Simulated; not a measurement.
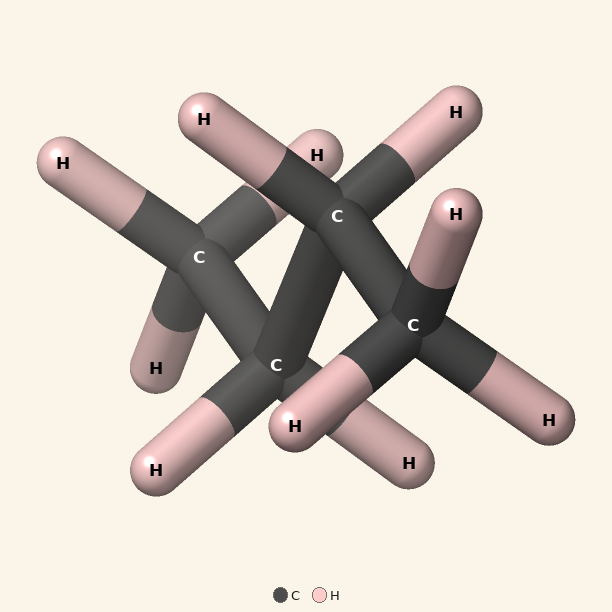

The picture shows the input geometry.

Input:

```yaml
crystal:
  periodic: [false, false, false]
  atoms:
    - {symbol: C, position_ang: [-0.953264, 1.676963, -0.250492]}
    - {symbol: C, position_ang: [-0.437894, 0.431142, 0.448338]}
    - {symbol: C, position_ang: [0.434947, -0.436007, -0.444614]}
    - {symbol: C, position_ang: [0.952240, -1.680634, 0.254917]}
    - {symbol: H, position_ang: [-1.553425, 1.416765, -1.127101]}
    - {symbol: H, position_ang: [-1.577505, 2.281830, 0.411227]}
    - {symbol: H, position_ang: [-0.126917, 2.305820, -0.594042]}
    - {symbol: H, position_ang: [-1.283393, -0.164993, 0.811631]}
    - {symbol: H, position_ang: [0.133127, 0.717220, 1.339587]}
    - {symbol: H, position_ang: [1.279547, 0.160570, -0.809273]}
    - {symbol: H, position_ang: [-0.136651, -0.723452, -1.335051]}
    - {symbol: H, position_ang: [0.126891, -2.309203, 0.601386]}
    - {symbol: H, position_ang: [1.554378, -1.418882, 1.129705]}
    - {symbol: H, position_ang: [1.575116, -2.286341, -0.407320]}
basis:
  gaussian: {orbitals: "6-31G*"}
hamiltonian: {xc: {name: revPBE}}
md: {timestep: 0.5 fs, n_steps: 50, ensemble: nvt_nose_hoover, temperature: 1500, initial_velocities: maxwell_boltzmann, seed: 729}
```

Command:

```sh
dft run in.yaml --threads 2 --pin off --events-out ev --progress --plain --max-ram 20480MiB --backend cpu
```

Result (its end):

```
mean field -4308.86914500 eV, -158.3480204225 hartree, gradient 9.5e-6 eV, S^2 0.000000; 0 other end points of the search recorded, 0 dependent functions left out
the calculation of the forces begins
reference -4308.86917292 eV, -158.3480214484 hartree; 17, 17 occupied and 63, 63 virtual orbitals, 1116 factors
1116 factors; their error is unknown
mean field -4308.86914500 eV, -158.3480204225 hartree, gradient 2.6e-5 eV, S^2 0.000000; 1 other end points of the search recorded, 0 dependent functions left out
the calculation of the forces begins
reference -4308.86917292 eV, -158.3480214484 hartree; 17, 17 occupied and 63, 63 virtual orbitals, 1116 factors
md step    50: t =    25.00 fs  T =   707.9 K  F+E_penalty+E_count = -4308.86914500 eV  E_kin = 1.097983 eV  conserved = -4307.80612829 eV  (47 SCF iters)
Total energy: -4308.86917292 eV, -158.3480214484 hartree
Atom 0 at    -1.132262     1.717865    -0.177987 Å, force     3.497512     1.440362     1.419005 eV/Å
Atom 1 at    -0.259361     0.470325     0.403682 Å, force    -2.771509    -0.350151    -2.459243 eV/Å
Atom 2 at     0.556582    -0.504227    -0.573249 Å, force     1.427450     2.969943     4.915443 eV/Å
Atom 3 at     0.829444    -1.692391     0.322100 Å, force     1.383742    -1.086844    -0.024336 eV/Å
Atom 4 at    -1.752801     1.482768    -1.024934 Å, force    -0.564988    -0.301235    -0.545025 eV/Å
Atom 5 at    -1.719189     2.182694     0.685106 Å, force     0.393938    -0.502726    -1.004575 eV/Å
Atom 6 at    -0.325974     2.570038    -0.523358 Å, force    -1.869513    -1.674130     0.579788 eV/Å
Atom 7 at    -1.041632    -0.272640     0.789415 Å, force     0.671129     0.918741     0.132917 eV/Å
Atom 8 at     0.343943     0.820808     1.215578 Å, force     0.657837     0.215755     0.798236 eV/Å
Atom 9 at     1.547216    -0.132051    -0.928758 Å, force    -0.311564     0.499418     0.391934 eV/Å
Atom 10 at     0.071049    -0.698729    -1.422599 Å, force    -2.678487    -1.193590    -3.650611 eV/Å
Atom 11 at     0.070333    -2.489209     0.423716 Å, force    -0.068167     0.037746    -0.684487 eV/Å
Atom 12 at     1.061350    -1.474202     1.397713 Å, force     0.191769     0.450339    -0.674806 eV/Å
Atom 13 at     1.756244    -2.011429    -0.190729 Å, force     0.040851    -1.423628     0.805759 eV/Å
Dipole moment:     0.006448    -0.041632    -0.009076 e Å
```

The run converged.

The run behind this (14 atoms in its input) took 66 s of wall time on 2 threads (processor not recorded). The program was a development build.
